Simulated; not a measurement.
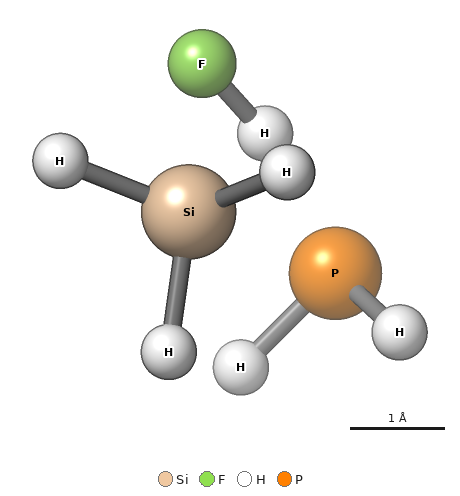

*The structure as given in the input (ball-and-stick view, seen at a tilt).*

Bond lengths as drawn: F–H 1.14 Å, H–P 1.43 Å and H–Si 1.50 to 1.51 Å.

# Molecular dynamics of SiPH$_{6}$F (part 1 of 3)

SiPH$_{6}$F, computed with RKS revPBE/def2-SVP.

It belongs to a series of runs on one base structure; here: dynamics from the highest image of the converged band.

### Input file
```yaml
crystal:
  periodic: [false, false, false]
  atoms:
    - { symbol: Si, position_ang: [-0.187471, -0.163014, 0.056494] }
    - { symbol: F, position_ang: [-0.02149, 1.030312, 1.623065] }
    - { symbol: H, position_ang: [1.279227, -0.42036, 0.273887] }
    - { symbol: H, position_ang: [-0.452824, 0.91271, -0.951572] }
    - { symbol: H, position_ang: [-0.656465, -1.480108, -0.522156] }
    - { symbol: P, position_ang: [-2.577552, -0.173104, 1.4455] }
    - { symbol: H, position_ang: [-2.995018, -0.144626, 0.074922] }
    - { symbol: H, position_ang: [-2.312606, -1.578861, 1.529866] }
    - { symbol: H, position_ang: [-1.114399, 0.70495, 1.714092] }
basis:
  gaussian: { orbitals: def2-SVP }
hamiltonian:
  xc: revpbe
md:
  timestep: 0.5
  n_steps: 200
  ensemble: nve
  temperature: 100.0
  initial_velocities: maxwell_boltzmann
  seed: 7720
```

Command:
```bash
dft run input.yaml --threads 1 --pin off --max-ram 2048MiB --backend cpu --events-out ev --progress --plain --runs-dir out
```

### Output
```
Engine: dft, aarch64-unknown-linux-gnu
Functional definition: revPBE
  parameter kappa = 1.245
  parameter beta = 0.06672455060314922
  exchange = pbe_x(kappa = kappa, mu = beta*pi^2/3)
  correlation = pbe_c(beta = beta)
899 factors; their error is unknown
mean field evaluation 1: about -19965.9729 eV, gradient 2.7e1 eV
mean field evaluation 2: about -19963.4992 eV, gradient 5.1e1 eV
mean field evaluation 4: about -19967.4549 eV, gradient 2.9e0 eV
mean field evaluation 8: about -19967.4894 eV, gradient 5.8e-2 eV
mean field evaluation 16: about -19967.4408 eV, gradient 1.4e-5 eV
mean field -19967.44079043 eV, -733.7899146309 hartree, gradient 1.4e-5 eV, S^2 0.000000; 0 other end points of the search recorded, 0 dependent functions left out
the calculation of the forces begins
reference -19967.44082853 eV, -733.7899160310 hartree; 22, 22 occupied and 58, 58 virtual orbitals, 899 factors
md step     0: t =     0.00 fs  T =   100.0 K  F+E_penalty+E_count = -19967.44079043 eV  E_kin = 0.090482 eV  conserved = -19967.35030843 eV  (25 SCF iters)
these checks for a lower state are left out or cut short: starts, cluster_reference, orbital_swaps, neighbouring_geometries, increment
899 factors; their error is unknown
mean field -19967.43954863 eV, -733.7898689954 hartree, gradient 1.2e-5 eV, S^2 0.000000; 0 other end points of the search recorded, 0 dependent functions left out
the calculation of the forces begins
reference -19967.43958671 eV, -733.7898703948 hartree; 22, 22 occupied and 58, 58 virtual orbitals, 899 factors
md step     1: t =     0.50 fs  T =    98.6 K  F+E_penalty+E_count = -19967.43954863 eV  E_kin = 0.089255 eV  conserved = -19967.35029407 eV  (30 SCF iters)
[... from here on the SCF iterations and repeated set-up lines of each step are left out, up to the last step ...]
md step     2: t =     1.00 fs  T =    94.6 K  F+E_penalty+E_count = -19967.43586197 eV  E_kin = 0.085604 eV  conserved = -19967.35025798 eV  (28 SCF iters)
md step     3: t =     1.50 fs  T =    88.5 K  F+E_penalty+E_count = -19967.43029882 eV  E_kin = 0.080092 eV  conserved = -19967.35020648 eV  (28 SCF iters)
md step     4: t =     2.00 fs  T =    81.3 K  F+E_penalty+E_count = -19967.42367321 eV  E_kin = 0.073525 eV  conserved = -19967.35014848 eV  (28 SCF iters)
md step     5: t =     2.50 fs  T =    73.8 K  F+E_penalty+E_count = -19967.41690532 eV  E_kin = 0.066812 eV  conserved = -19967.35009316 eV  (29 SCF iters)
md step     6: t =     3.00 fs  T =    67.2 K  F+E_penalty+E_count = -19967.41087458 eV  E_kin = 0.060826 eV  conserved = -19967.35004895 eV  (28 SCF iters)
md step     7: t =     3.50 fs  T =    62.2 K  F+E_penalty+E_count = -19967.40628474 eV  E_kin = 0.056262 eV  conserved = -19967.35002231 eV  (22 SCF iters)
md step     8: t =     4.00 fs  T =    59.2 K  F+E_penalty+E_count = -19967.40355975 eV  E_kin = 0.053543 eV  conserved = -19967.35001704 eV  (22 SCF iters)
md step     9: t =     4.50 fs  T =    58.3 K  F+E_penalty+E_count = -19967.40278430 eV  E_kin = 0.052751 eV  conserved = -19967.35003345 eV  (22 SCF iters)
md step    10: t =     5.00 fs  T =    59.3 K  F+E_penalty+E_count = -19967.40369852 eV  E_kin = 0.053630 eV  conserved = -19967.35006850 eV  (22 SCF iters)
md step    11: t =     5.50 fs  T =    61.5 K  F+E_penalty+E_count = -19967.40574710 eV  E_kin = 0.055631 eV  conserved = -19967.35011616 eV  (30 SCF iters)
md step    12: t =     6.00 fs  T =    64.1 K  F+E_penalty+E_count = -19967.40817629 eV  E_kin = 0.058008 eV  conserved = -19967.35016819 eV  (30 SCF iters)
md step    13: t =     6.50 fs  T =    66.3 K  F+E_penalty+E_count = -19967.41016499 eV  E_kin = 0.059950 eV  conserved = -19967.35021541 eV  (30 SCF iters)
md step    14: t =     7.00 fs  T =    67.1 K  F+E_penalty+E_count = -19967.41097129 eV  E_kin = 0.060722 eV  conserved = -19967.35024898 eV  (29 SCF iters)
md step    15: t =     7.50 fs  T =    66.1 K  F+E_penalty+E_count = -19967.41007309 eV  E_kin = 0.059811 eV  conserved = -19967.35026240 eV  (30 SCF iters)
md step    16: t =     8.00 fs  T =    63.0 K  F+E_penalty+E_count = -19967.40727666 eV  E_kin = 0.057026 eV  conserved = -19967.35025079 eV  (29 SCF iters)
md step    17: t =     8.50 fs  T =    58.1 K  F+E_penalty+E_count = -19967.40277836 eV  E_kin = 0.052562 eV  conserved = -19967.35021586 eV  (30 SCF iters)
md step    18: t =     9.00 fs  T =    51.9 K  F+E_penalty+E_count = -19967.39714713 eV  E_kin = 0.046985 eV  conserved = -19967.35016233 eV  (26 SCF iters)
md step    19: t =     9.50 fs  T =    45.5 K  F+E_penalty+E_count = -19967.39123516 eV  E_kin = 0.041134 eV  conserved = -19967.35010106 eV  (30 SCF iters)
md step    20: t =    10.00 fs  T =    39.8 K  F+E_penalty+E_count = -19967.38601205 eV  E_kin = 0.035967 eV  conserved = -19967.35004500 eV  (22 SCF iters)
md step    21: t =    10.50 fs  T =    35.8 K  F+E_penalty+E_count = -19967.38236198 eV  E_kin = 0.032356 eV  conserved = -19967.35000641 eV  (22 SCF iters)
md step    22: t =    11.00 fs  T =    34.1 K  F+E_penalty+E_count = -19967.38089008 eV  E_kin = 0.030896 eV  conserved = -19967.34999421 eV  (23 SCF iters)
md step    23: t =    11.50 fs  T =    35.1 K  F+E_penalty+E_count = -19967.38178869 eV  E_kin = 0.031778 eV  conserved = -19967.35001067 eV  (22 SCF iters)
md step    24: t =    12.00 fs  T =    38.4 K  F+E_penalty+E_count = -19967.38480291 eV  E_kin = 0.034752 eV  conserved = -19967.35005060 eV  (22 SCF iters)
md step    25: t =    12.50 fs  T =    43.3 K  F+E_penalty+E_count = -19967.38930319 eV  E_kin = 0.039199 eV  conserved = -19967.35010448 eV  (23 SCF iters)
md step    26: t =    13.00 fs  T =    48.9 K  F+E_penalty+E_count = -19967.39443512 eV  E_kin = 0.044275 eV  conserved = -19967.35016058 eV  (29 SCF iters)
md step    27: t =    13.50 fs  T =    54.3 K  F+E_penalty+E_count = -19967.39930295 eV  E_kin = 0.049094 eV  conserved = -19967.35020856 eV  (30 SCF iters)
md step    28: t =    14.00 fs  T =    58.5 K  F+E_penalty+E_count = -19967.40313577 eV  E_kin = 0.052895 eV  conserved = -19967.35024075 eV  (29 SCF iters)
md step    29: t =    14.50 fs  T =    61.0 K  F+E_penalty+E_count = -19967.40540603 eV  E_kin = 0.055152 eV  conserved = -19967.35025416 eV  (30 SCF iters)
md step    30: t =    15.00 fs  T =    61.5 K  F+E_penalty+E_count = -19967.40588304 eV  E_kin = 0.055634 eV  conserved = -19967.35024861 eV  (30 SCF iters)
md step    31: t =    15.50 fs  T =    60.1 K  F+E_penalty+E_count = -19967.40463354 eV  E_kin = 0.054405 eV  conserved = -19967.35022810 eV  (30 SCF iters)
md step    32: t =    16.00 fs  T =    57.2 K  F+E_penalty+E_count = -19967.40197511 eV  E_kin = 0.051779 eV  conserved = -19967.35019629 eV  (30 SCF iters)
md step    33: t =    16.50 fs  T =    53.3 K  F+E_penalty+E_count = -19967.39840961 eV  E_kin = 0.048252 eV  conserved = -19967.35015776 eV  (30 SCF iters)
md step    34: t =    17.00 fs  T =    49.1 K  F+E_penalty+E_count = -19967.39454338 eV  E_kin = 0.044425 eV  conserved = -19967.35011868 eV  (30 SCF iters)
md step    35: t =    17.50 fs  T =    45.2 K  F+E_penalty+E_count = -19967.39099844 eV  E_kin = 0.040914 eV  conserved = -19967.35008400 eV  (29 SCF iters)
md step    36: t =    18.00 fs  T =    42.3 K  F+E_penalty+E_count = -19967.38832772 eV  E_kin = 0.038269 eV  conserved = -19967.35005867 eV  (23 SCF iters)
md step    37: t =    18.50 fs  T =    40.8 K  F+E_penalty+E_count = -19967.38693402 eV  E_kin = 0.036887 eV  conserved = -19967.35004697 eV  (22 SCF iters)
md step    38: t =    19.00 fs  T =    40.8 K  F+E_penalty+E_count = -19967.38700262 eV  E_kin = 0.036951 eV  conserved = -19967.35005156 eV  (27 SCF iters)
md step    39: t =    19.50 fs  T =    42.4 K  F+E_penalty+E_count = -19967.38846010 eV  E_kin = 0.038387 eV  conserved = -19967.35007276 eV  (29 SCF iters)
md step    40: t =    20.00 fs  T =    45.2 K  F+E_penalty+E_count = -19967.39097169 eV  E_kin = 0.040864 eV  conserved = -19967.35010780 eV  (29 SCF iters)
md step    41: t =    20.50 fs  T =    48.4 K  F+E_penalty+E_count = -19967.39398731 eV  E_kin = 0.043836 eV  conserved = -19967.35015096 eV  (29 SCF iters)
md step    42: t =    21.00 fs  T =    51.5 K  F+E_penalty+E_count = -19967.39683632 eV  E_kin = 0.046643 eV  conserved = -19967.35019363 eV  (29 SCF iters)
md step    43: t =    21.50 fs  T =    53.8 K  F+E_penalty+E_count = -19967.39886088 eV  E_kin = 0.048634 eV  conserved = -19967.35022646 eV  (30 SCF iters)
md step    44: t =    22.00 fs  T =    54.5 K  F+E_penalty+E_count = -19967.39956158 eV  E_kin = 0.049320 eV  conserved = -19967.35024142 eV  (29 SCF iters)
md step    45: t =    22.50 fs  T =    53.6 K  F+E_penalty+E_count = -19967.39872121 eV  E_kin = 0.048487 eV  conserved = -19967.35023406 eV  (29 SCF iters)
md step    46: t =    23.00 fs  T =    51.1 K  F+E_penalty+E_count = -19967.39647156 eV  E_kin = 0.046266 eV  conserved = -19967.35020579 eV  (29 SCF iters)
md step    47: t =    23.50 fs  T =    47.6 K  F+E_penalty+E_count = -19967.39327495 eV  E_kin = 0.043112 eV  conserved = -19967.35016269 eV  (29 SCF iters)
md step    48: t =    24.00 fs  T =    43.9 K  F+E_penalty+E_count = -19967.38982132 eV  E_kin = 0.039706 eV  conserved = -19967.35011518 eV  (29 SCF iters)
md step    49: t =    24.50 fs  T =    40.7 K  F+E_penalty+E_count = -19967.38686065 eV  E_kin = 0.036785 eV  conserved = -19967.35007568 eV  (29 SCF iters)
md step    50: t =    25.00 fs  T =    38.6 K  F+E_penalty+E_count = -19967.38501680 eV  E_kin = 0.034963 eV  conserved = -19967.35005360 eV  (29 SCF iters)
md step    51: t =    25.50 fs  T =    38.2 K  F+E_penalty+E_count = -19967.38464253 eV  E_kin = 0.034590 eV  conserved = -19967.35005298 eV  (29 SCF iters)
md step    52: t =    26.00 fs  T =    39.4 K  F+E_penalty+E_count = -19967.38575649 eV  E_kin = 0.035685 eV  conserved = -19967.35007150 eV  (29 SCF iters)
md step    53: t =    26.50 fs  T =    42.0 K  F+E_penalty+E_count = -19967.38807649 eV  E_kin = 0.037975 eV  conserved = -19967.35010174 eV  (29 SCF iters)
md step    54: t =    27.00 fs  T =    45.3 K  F+E_penalty+E_count = -19967.39112959 eV  E_kin = 0.040995 eV  conserved = -19967.35013496 eV  (29 SCF iters)
md step    55: t =    27.50 fs  T =    48.9 K  F+E_penalty+E_count = -19967.39439251 eV  E_kin = 0.044230 eV  conserved = -19967.35016270 eV  (29 SCF iters)
md step    56: t =    28.00 fs  T =    52.2 K  F+E_penalty+E_count = -19967.39742076 eV  E_kin = 0.047241 eV  conserved = -19967.35017989 eV  (29 SCF iters)
md step    57: t =    28.50 fs  T =    55.0 K  F+E_penalty+E_count = -19967.39993023 eV  E_kin = 0.049745 eV  conserved = -19967.35018517 eV  (26 SCF iters)
md step    58: t =    29.00 fs  T =    57.1 K  F+E_penalty+E_count = -19967.40182221 eV  E_kin = 0.051642 eV  conserved = -19967.35018052 eV  (29 SCF iters)
md step    59: t =    29.50 fs  T =    58.6 K  F+E_penalty+E_count = -19967.40315861 eV  E_kin = 0.052990 eV  conserved = -19967.35016908 eV  (29 SCF iters)
md step    60: t =    30.00 fs  T =    59.6 K  F+E_penalty+E_count = -19967.40410985 eV  E_kin = 0.053955 eV  conserved = -19967.35015508 eV  (29 SCF iters)
md step    61: t =    30.50 fs  T =    60.5 K  F+E_penalty+E_count = -19967.40489162 eV  E_kin = 0.054750 eV  conserved = -19967.35014149 eV  (29 SCF iters)
md step    62: t =    31.00 fs  T =    61.4 K  F+E_penalty+E_count = -19967.40571282 eV  E_kin = 0.055581 eV  conserved = -19967.35013147 eV  (29 SCF iters)
md step    63: t =    31.50 fs  T =    62.6 K  F+E_penalty+E_count = -19967.40673552 eV  E_kin = 0.056610 eV  conserved = -19967.35012564 eV  (29 SCF iters)
md step    64: t =    32.00 fs  T =    64.0 K  F+E_penalty+E_count = -19967.40805727 eV  E_kin = 0.057934 eV  conserved = -19967.35012368 eV  (29 SCF iters)
md step    65: t =    32.50 fs  T =    65.8 K  F+E_penalty+E_count = -19967.40970819 eV  E_kin = 0.059582 eV  conserved = -19967.35012629 eV  (30 SCF iters)
md step    66: t =    33.00 fs  T =    68.0 K  F+E_penalty+E_count = -19967.41165181 eV  E_kin = 0.061520 eV  conserved = -19967.35013231 eV  (29 SCF iters)
md step    67: t =    33.50 fs  T =    70.3 K  F+E_penalty+E_count = -19967.41379489 eV  E_kin = 0.063653 eV  conserved = -19967.35014140 eV  (29 SCF iters)
md step    68: t =    34.00 fs  T =    72.8 K  F+E_penalty+E_count = -19967.41599506 eV  E_kin = 0.065842 eV  conserved = -19967.35015279 eV  (29 SCF iters)
md step    69: t =    34.50 fs  T =    75.1 K  F+E_penalty+E_count = -19967.41807409 eV  E_kin = 0.067909 eV  conserved = -19967.35016539 eV  (29 SCF iters)
md step    70: t =    35.00 fs  T =    77.0 K  F+E_penalty+E_count = -19967.41983929 eV  E_kin = 0.069662 eV  conserved = -19967.35017695 eV  (29 SCF iters)
md step    71: t =    35.50 fs  T =    78.4 K  F+E_penalty+E_count = -19967.42111986 eV  E_kin = 0.070936 eV  conserved = -19967.35018415 eV  (29 SCF iters)
md step    72: t =    36.00 fs  T =    79.2 K  F+E_penalty+E_count = -19967.42181702 eV  E_kin = 0.071633 eV  conserved = -19967.35018380 eV  (29 SCF iters)
md step    73: t =    36.50 fs  T =    79.3 K  F+E_penalty+E_count = -19967.42195589 eV  E_kin = 0.071783 eV  conserved = -19967.35017313 eV  (29 SCF iters)
md step    74: t =    37.00 fs  T =    79.1 K  F+E_penalty+E_count = -19967.42172312 eV  E_kin = 0.071571 eV  conserved = -19967.35015201 eV  (29 SCF iters)
md step    75: t =    37.50 fs  T =    78.8 K  F+E_penalty+E_count = -19967.42146547 eV  E_kin = 0.071342 eV  conserved = -19967.35012373 eV  (27 SCF iters)
md step    76: t =    38.00 fs  T =    79.1 K  F+E_penalty+E_count = -19967.42163597 eV  E_kin = 0.071541 eV  conserved = -19967.35009458 eV  (29 SCF iters)
md step    77: t =    38.50 fs  T =    80.3 K  F+E_penalty+E_count = -19967.42269349 eV  E_kin = 0.072620 eV  conserved = -19967.35007337 eV  (29 SCF iters)
md step    78: t =    39.00 fs  T =    82.8 K  F+E_penalty+E_count = -19967.42497736 eV  E_kin = 0.074911 eV  conserved = -19967.35006619 eV  (29 SCF iters)
md step    79: t =    39.50 fs  T =    86.8 K  F+E_penalty+E_count = -19967.42860685 eV  E_kin = 0.078531 eV  conserved = -19967.35007543 eV  (29 SCF iters)
md step    80: t =    40.00 fs  T =    92.1 K  F+E_penalty+E_count = -19967.43344025 eV  E_kin = 0.083341 eV  conserved = -19967.35009896 eV  (29 SCF iters)
md step    81: t =    40.50 fs  T =    98.3 K  F+E_penalty+E_count = -19967.43911283 eV  E_kin = 0.088983 eV  conserved = -19967.35012990 eV  (29 SCF iters)
md step    82: t =    41.00 fs  T =   105.0 K  F+E_penalty+E_count = -19967.44514623 eV  E_kin = 0.094987 eV  conserved = -19967.35015884 eV  (30 SCF iters)
md step    83: t =    41.50 fs  T =   111.5 K  F+E_penalty+E_count = -19967.45109300 eV  E_kin = 0.100916 eV  conserved = -19967.35017689 eV  (29 SCF iters)
md step    84: t =    42.00 fs  T =   117.7 K  F+E_penalty+E_count = -19967.45667106 eV  E_kin = 0.106492 eV  conserved = -19967.35017917 eV  (28 SCF iters)
md step    85: t =    42.50 fs  T =   123.4 K  F+E_penalty+E_count = -19967.46184547 eV  E_kin = 0.111681 eV  conserved = -19967.35016478 eV  (28 SCF iters)
md step    86: t =    43.00 fs  T =   129.0 K  F+E_penalty+E_count = -19967.46684072 eV  E_kin = 0.116703 eV  conserved = -19967.35013762 eV  (27 SCF iters)
md step    87: t =    43.50 fs  T =   134.8 K  F+E_penalty+E_count = -19967.47208050 eV  E_kin = 0.121976 eV  conserved = -19967.35010484 eV  (29 SCF iters)
md step    88: t =    44.00 fs  T =   141.5 K  F+E_penalty+E_count = -19967.47807651 eV  E_kin = 0.128002 eV  conserved = -19967.35007484 eV  (29 SCF iters)
md step    89: t =    44.50 fs  T =   149.5 K  F+E_penalty+E_count = -19967.48529814 eV  E_kin = 0.135243 eV  conserved = -19967.35005479 eV  (29 SCF iters)
md step    90: t =    45.00 fs  T =   159.2 K  F+E_penalty+E_count = -19967.49405954 eV  E_kin = 0.144010 eV  conserved = -19967.35004911 eV  (29 SCF iters)
md step    91: t =    45.50 fs  T =   170.6 K  F+E_penalty+E_count = -19967.50445106 eV  E_kin = 0.154393 eV  conserved = -19967.35005798 eV  (29 SCF iters)
md step    92: t =    46.00 fs  T =   183.7 K  F+E_penalty+E_count = -19967.51633101 eV  E_kin = 0.166252 eV  conserved = -19967.35007911 eV  (29 SCF iters)
md step    93: t =    46.50 fs  T =   198.1 K  F+E_penalty+E_count = -19967.52936745 eV  E_kin = 0.179260 eV  conserved = -19967.35010720 eV  (29 SCF iters)
md step    94: t =    47.00 fs  T =   213.3 K  F+E_penalty+E_count = -19967.54311728 eV  E_kin = 0.192980 eV  conserved = -19967.35013715 eV  (25 SCF iters)
md step    95: t =    47.50 fs  T =   228.7 K  F+E_penalty+E_count = -19967.55711203 eV  E_kin = 0.206949 eV  conserved = -19967.35016302 eV  (29 SCF iters)
md step    96: t =    48.00 fs  T =   244.0 K  F+E_penalty+E_count = -19967.57094019 eV  E_kin = 0.220759 eV  conserved = -19967.35018152 eV  (29 SCF iters)
md step    97: t =    48.50 fs  T =   258.7 K  F+E_penalty+E_count = -19967.58430492 eV  E_kin = 0.234115 eV  conserved = -19967.35018994 eV  (29 SCF iters)
md step    98: t =    49.00 fs  T =   272.8 K  F+E_penalty+E_count = -19967.59706393 eV  E_kin = 0.246876 eV  conserved = -19967.35018822 eV  (29 SCF iters)
md step    99: t =    49.50 fs  T =   286.3 K  F+E_penalty+E_count = -19967.60924306 eV  E_kin = 0.259067 eV  conserved = -19967.35017607 eV  (29 SCF iters)
md step   100: t =    50.00 fs  T =   299.4 K  F+E_penalty+E_count = -19967.62103409 eV  E_kin = 0.270879 eV  conserved = -19967.35015499 eV  (30 SCF iters)
md step   101: t =    50.50 fs  T =   312.4 K  F+E_penalty+E_count = -19967.63276944 eV  E_kin = 0.282642 eV  conserved = -19967.35012789 eV  (29 SCF iters)
md step   102: t =    51.00 fs  T =   325.8 K  F+E_penalty+E_count = -19967.64487496 eV  E_kin = 0.294776 eV  conserved = -19967.35009914 eV  (29 SCF iters)
md step   103: t =    51.50 fs  T =   340.1 K  F+E_penalty+E_count = -19967.65780061 eV  E_kin = 0.307727 eV  conserved = -19967.35007359 eV  (29 SCF iters)
md step   104: t =    52.00 fs  T =   355.7 K  F+E_penalty+E_count = -19967.67193965 eV  E_kin = 0.321882 eV  conserved = -19967.35005762 eV  (29 SCF iters)
md step   105: t =    52.50 fs  T =   373.0 K  F+E_penalty+E_count = -19967.68754498 eV  E_kin = 0.337491 eV  conserved = -19967.35005433 eV  (28 SCF iters)
md step   106: t =    53.00 fs  T =   391.9 K  F+E_penalty+E_count = -19967.70467612 eV  E_kin = 0.354612 eV  conserved = -19967.35006442 eV  (27 SCF iters)
```

The revPBE/def2-SVP dynamics run behind this (9 atoms in its input) took 7.8 min (wall time) on one thread of Arm Neoverse V1, with a peak memory of 0.13 GiB. The host was shared with other jobs. The program was a development build.
